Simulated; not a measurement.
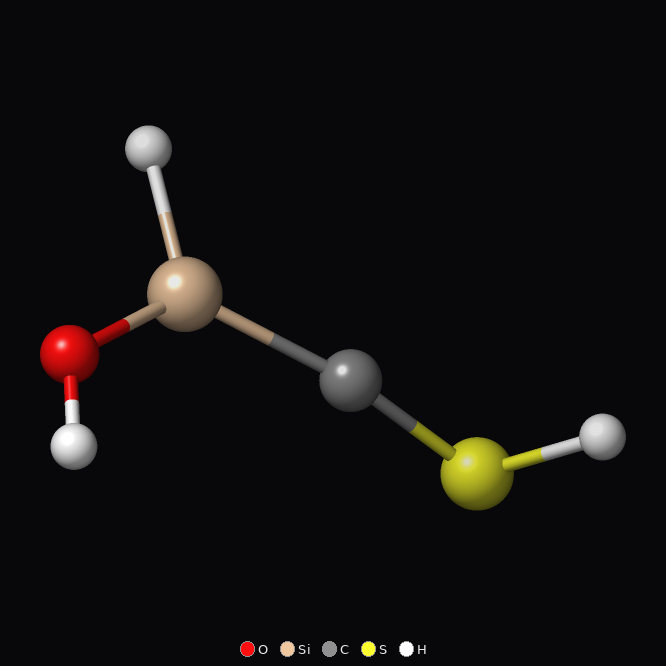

The picture comes from a calculation with the program.

State: charge +1, singlet.

Describe the molecule.

It has 7 atoms: 1 carbon, 3 hydrogen, 1 oxygen, 1 sulfur and 1 silicon (CH3OSSi(+)). The point group is C1. Coordination, clear cases only: 1 O bent; 1 Si trigonal planar; 1 S bent.

Cost: the PBE0-D4/def2-TZVP run behind this (7 atoms in its input) needed 34 s (wall time) on 2 threads of Arm Neoverse V2. The host was shared, so the time is rough. The program was a development build.
